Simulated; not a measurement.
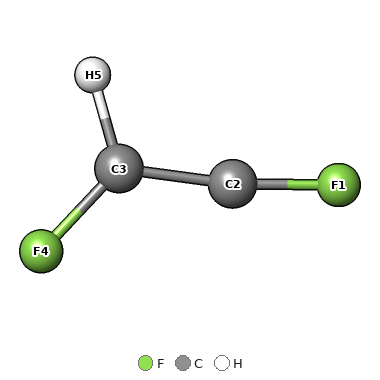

The system is C2HF2, SMILES F[C+]=CF, charge +1; the picture shows the reference structure. The first coordinate is: bond length C2–C3; the second: angle C2–C3–F4. Nothing is relaxed (all other coordinates rigid). The grid has 15 × 15 points. Points are written as (first, second). All energies are given in kJ/mol relative to the lowest grid point. The restricted reference is unstable at some or all points, so the energies there are unreliable. Computed with RHF-MP2, frozen core/def2-TZVP.

Its coordinates:

```yaml
atoms:
  - { symbol: F, position_ang: [0.3241, -1.1894, 1.5502] }
  - { symbol: C, position_ang: [0.0674, -0.5021, 0.5916] }
  - { symbol: C, position_ang: [-0.0764, 0.3196, -0.4069] }
  - { symbol: F, position_ang: [-1.0421, 0.3056, -1.2686] }
  - { symbol: H, position_ang: [0.7270, 1.0663, -0.4663] }
```

Range: bond length C2–C3 from 1.145 to 1.626 Å; angle C2–C3–F4 from 80.9 to 170.9°.

> What landscape does the calculation give?

The lowest grid point is at (1.317 Å, 125.9°). It is the only kind of minimum in the scanned range. The highest grid point, (1.626 Å, 170.9°), lies 384 kJ/mol above the lowest. Round the minimum the valley is somewhat tilted: raising bond length C2–C3 shifts the best value of angle C2–C3–F4 downwards (coupling k₁₂/√(k₁₁k₂₂) about 0.2).

| angle C2–C3–F4 ↓, bond length C2–C3 → | 1.145 | 1.179 | 1.214 | 1.248 | 1.283 | 1.317 | 1.351 | 1.386 | 1.420 | 1.454 | 1.489 | 1.523 | 1.558 | 1.592 | 1.626 |
| --- | --- | --- | --- | --- | --- | --- | --- | --- | --- | --- | --- | --- | --- | --- | --- |
| 170.9 | 107 | 81 | 69 | 68 | 77 | 94 | 117 | 145 | 175 | 209 | 245 | 280 | 316 | 351 | 384 |
| 164.5 | 95 | 68 | 54 | 53 | 60 | 75 | 95 | 121 | 149 | 180 | 212 | 244 | 277 | 308 | 338 |
| 158.1 | 90 | 60 | 44 | 40 | 45 | 57 | 75 | 98 | 123 | 150 | 179 | 208 | 238 | 266 | 294 |
| 151.6 | 87 | 55 | 36 | 29 | 31 | 40 | 55 | 74 | 96 | 121 | 147 | 174 | 201 | 228 | 254 |
| 145.2 | 87 | 52 | 30 | 20 | 19 | 25 | 37 | 53 | 73 | 95 | 119 | 144 | 170 | 196 | 221 |
| 138.8 | 88 | 50 | 25 | 13 | 9 | 12 | 22 | 36 | 54 | 74 | 97 | 120 | 145 | 170 | 195 |
| 132.3 | 92 | 51 | 24 | 8 | 2 | 3 | 11 | 23 | 39 | 58 | 80 | 103 | 127 | 151 | 176 |
| 125.9 | 99 | 56 | 26 | 9 | 0 | 0 | 6 | 17 | 32 | 50 | 71 | 93 | 116 | 140 | 165 |
| 119.5 | 108 | 64 | 32 | 13 | 4 | 2 | 7 | 17 | 31 | 49 | 69 | 90 | 114 | 137 | 161 |
| 113.1 | 121 | 76 | 43 | 24 | 14 | 11 | 16 | 25 | 39 | 55 | 75 | 96 | 119 | 143 | 166 |
| 106.6 | 137 | 92 | 59 | 40 | 29 | 27 | 31 | 41 | 54 | 71 | 90 | 111 | 134 | 157 | 180 |
| 100.2 | 155 | 110 | 79 | 60 | 50 | 49 | 54 | 64 | 77 | 94 | 114 | 135 | 157 | 180 | 203 |
| 93.8 | 174 | 130 | 100 | 83 | 75 | 75 | 81 | 92 | 107 | 125 | 146 | 167 | 190 | 213 | 236 |
| 87.3 | 194 | 153 | 124 | 109 | 103 | 105 | 113 | 126 | 143 | 162 | 184 | 207 | 231 | 255 | 279 |
| 80.9 | 218 | 177 | 150 | 136 | 132 | 136 | 145 | 161 | 180 | 201 | 226 | 251 | 277 | 303 | 328 |

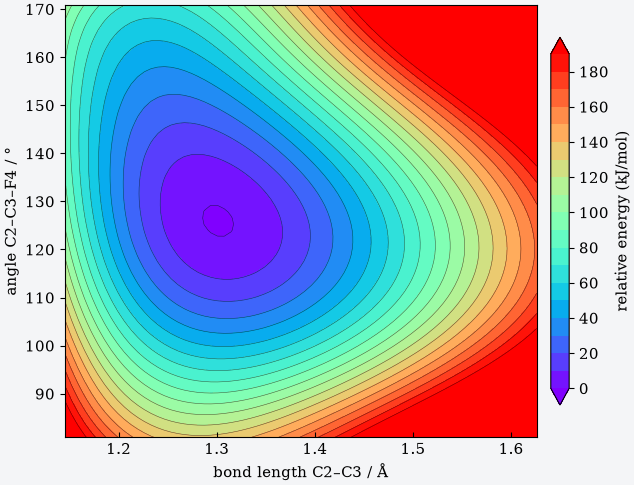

Drawn: filled contours, one colour for all values above the top of the scale. Between grid points the surface is interpolated.

Each point was launched as `dft run input.yaml --threads 1 --pin off --max-ram 2560MiB --backend cpu --events-out ev --progress --plain --runs-dir out`. The whole map (225 points run) took 14 min on 1 thread of Arm Neoverse V2 (shared host).
